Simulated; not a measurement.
**SiN (quartet): trial inputs and their diagnosis**

1 input is run for SiN (quartet) as typed; the log has to tell whether the result can be used and what must change.

Program: an electronic-structure code, Gaussian basis. Level of theory: the settings change from run to run. These are calculated values, not measurements.

## Step 1: The geometry

The geometry is a PBE0/def2-TZVP stationary point (not a proven minimum).

2 atoms, charge 0, spin multiplicity 4.

Atoms are counted from 1 here; the program's logs count them from 0.

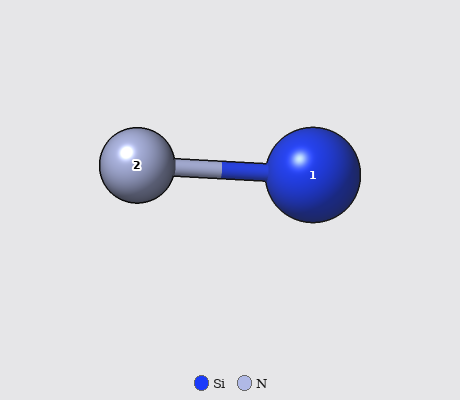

The geometry (silicon blue, nitrogen light blue); atoms are numbered from 1 in the order of the file.

## Step 2: Input 1

in.yaml

```yaml
crystal:
  periodic: [false, false, false]
  atoms:
    - {symbol: Si, position_ang: [0.000000, 0.000000, 0.000000]}
    - {symbol: N, position_ang: [0.000000, 0.000000, 1.889128]}
basis:
  gaussian: {orbitals: STO-3G}
magnetization: {spin_polarized: false, initial_magnetization: 3}
correlation: {method: sc_nevpt2, electrons: outside_noble_gas, active_space: {window: {electrons: 5, orbitals: 5}, states: [{multiplicity: 4, weights: [1, 1]}], root: 2}}
scf: {lower_state_search: light}
```

Started as:

```bash
> dft run in.yaml --threads 1 --pin off --events-out ev --progress --plain --max-ram 2393MiB
```

The log of the run:

```text
Error: the active space averages no state 2, counted from zero
```

Run time: 0.03 s. Hardware: 1 thread of Arm Neoverse V2, shared host.

**Diagnosis.** The run was refused. The root asked for lies beyond the states averaged. Fix: average more states or name a lower root.

## Step 3: Summary

| input | level | ended | cause | time |
| --- | --- | --- | --- | --- |
| 1 | NEVPT2(5,5)/STO-3G | refused | the root asked for lies beyond the states averaged | 0.03 s |

1 refused.
